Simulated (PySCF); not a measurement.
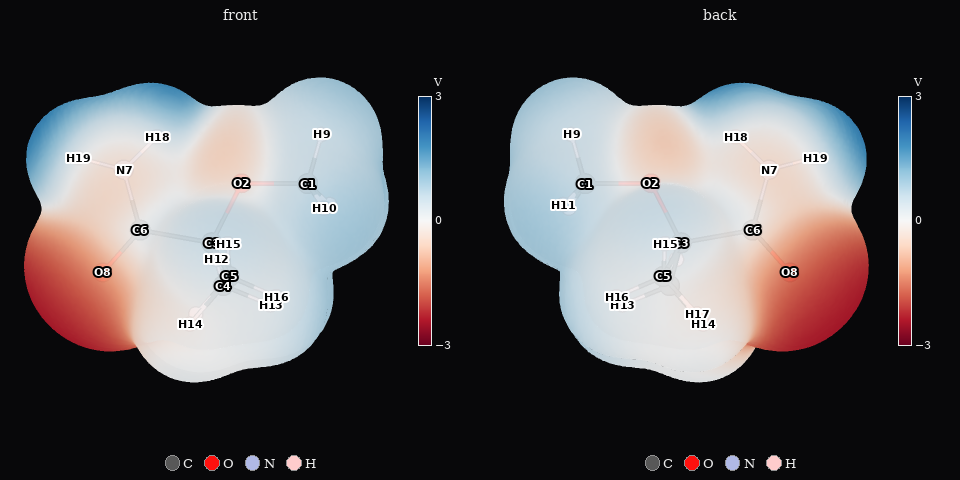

Figure. C₅H₁₁NO₂ (SMILES COC(C)(C)C(N)=O). The electrostatic potential painted on the density surface at 0.002 e/bohr³, seen from the front and from behind; red is negative and blue positive.

Geometry: GFN2-xTB.

Computed with KT3/pcSseg-1, SCF density, in a dimethylsulfoxide solvent model, non-relativistic in PySCF.

```xyz
19

C    -1.5393    1.4733    0.3814
O    -0.2370    0.9798    0.5879
C     0.1076   -0.2252   -0.0933
C     0.0476   -0.0763   -1.6192
C    -0.7403   -1.4192    0.3633
C     1.5760   -0.5413    0.2689
N     2.1734    0.3689    1.0531
O     2.1282   -1.5374   -0.1442
H    -1.6139    2.3686    0.9974
H    -1.7120    1.7463   -0.6639
H    -2.3037    0.7589    0.7000
H     0.5416    0.8446   -1.9226
H    -0.9802   -0.0670   -1.9745
H     0.5664   -0.9183   -2.0685
H    -0.8119   -1.4292    1.4491
H    -1.7399   -1.3805   -0.0634
H    -0.2539   -2.3332    0.0343
H     1.6530    1.1675    1.3712
H     3.1286    0.2288    1.3356
```

**Describe the electrostatic potential map.**

The most negative region (about −2.4 V) lies over O8, the most positive (about +1.9 V) over H19. O8 is a likely acceptor of a hydrogen bond.

**What dipole moment does the calculation give?**

Its dipole moment is 4.31 D.

Timing: the KT3/pcSseg-1 NMR shielding run behind this (19 atoms in its input) took 35 s (wall time) on one thread of Arm Neoverse V1, with a peak memory of 0.9 GiB. The host was shared with other jobs, which can slow a run.
